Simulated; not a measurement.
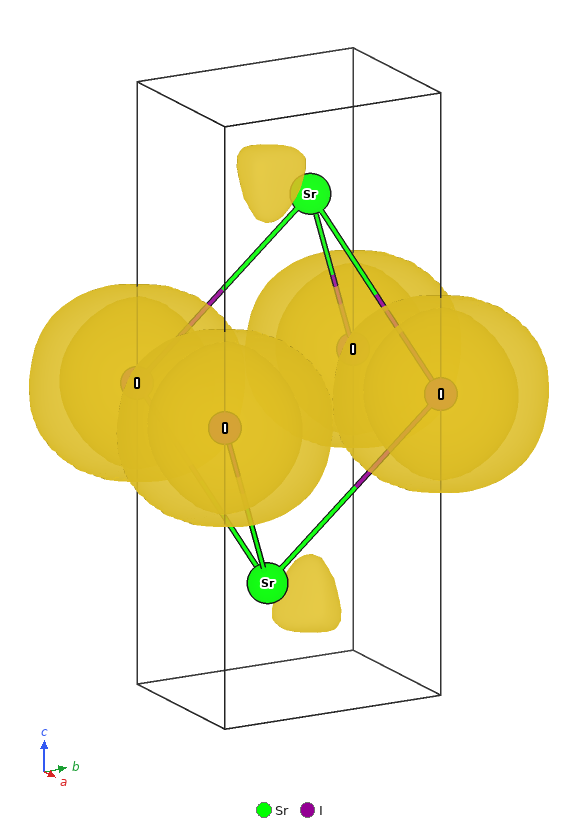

Figure. Sr2I. Isosurface of the electron localisation function at 0.7 (yellow), seen slightly off an axis. Only the valence region is drawn (cores and ρ < 0.01 e/Å³ removed). Sticks mark near contacts.

Space group P-3m1; a structure generated by program, which may or may not match a known phase; computed without spin polarisation.

The calculation used DFT PBE, scalar-relativistic, plane waves, PAW.

Core electrons are frozen (PAW), and the valence fields are smoothed inside the atomic spheres.

```
CELL_PARAMETERS angstrom
4.33498 0.00000 0.00000
-2.16749 3.75420 0.00000
0.00000 0.00000 8.44724
ATOMIC_POSITIONS crystal
Sr 0.33333 0.66667 0.80136
Sr 0.66667 0.33333 0.19864
I 0.00000 0.00000 0.50000
```

Where are the electrons localised?

The ELF exceeds this value in one region wrapped around I (its valence shell) and two pockets between the atoms, centred on no nucleus (multi-centre or interstitial), counted in one cell of 3 atoms. Regions shared between cells count once.

Values along some short contacts:
Sr–I (3.57 Å): the ELF peaks at about 0.75 in the valence shell of I, 1.3 Å from its nucleus, and drops to about 0.05 between the two atoms (no shared electron pair shows on this line).

Cost: the PBE single point behind this (3 atoms in its input) took 1.8 min on one thread of AMD EPYC 7R43 (Zen 3), with a peak memory of 0.73 GiB. Launch command: `dft run input.yaml --threads 1 --pin off --max-ram 3072MiB --backend cpu --events-out ev --progress --plain --runs-dir out`. The host was shared, and the program was a development build.
